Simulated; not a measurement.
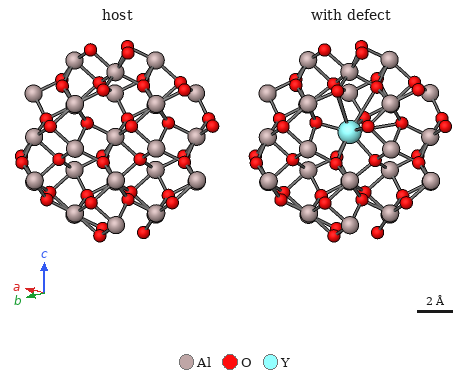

Left: perfect Al2O3. Right: the same region with one point defect, after relaxing the atoms in a supercell of 120 sites. A ball-and-stick model of the atoms within 6.0 Å of one point, in a slice 5.0 Å thick across the line of sight, seen from a free direction.

Method: DFT, PBEsol, PAW, plane waves. (plane-wave cutoff 420 eV; k-point mesh 1 × 1 × 1; mesh shifted by (0.25, 0.25, 0.25); collinear spin) Fermi-Dirac smearing of 0.01 eV. A uniform background neutralises the charged cell. The axes drawn are those of the host's conventional cell.

**Which defect is it?**

An aluminium atom is replaced by yttrium.

The charge state of the cell is +1.

**What does the relaxation do around it?**

In the host the Al atom has 6 O at 1.86 to 1.97 Å; the Y atom ends with 6 O at 2.07 to 2.28 Å. Of the host's atoms, an oxygen atom moves furthest from its site, by 0.34 Å. The Y atom itself moves 0.30 Å from where it was put. The cell's net moment is 1.00 μB.

Limits of the set-up: the cell is charged, on a uniform background, and energies carry no finite-size correction.

Cost: the run behind this (120 atoms in its input, 2 SCF iterations) took 11 s on one NVIDIA GB200 GPU, with 8 threads of Arm Neoverse V2. Command: `dft run in.yaml --threads 8 --pin off --max-ram 118750MiB --runs-dir r --events-out ev --progress --plain --backend cuda --devices 0, --max-vram 170GiB`. The machine was shared, and the program was a development build.
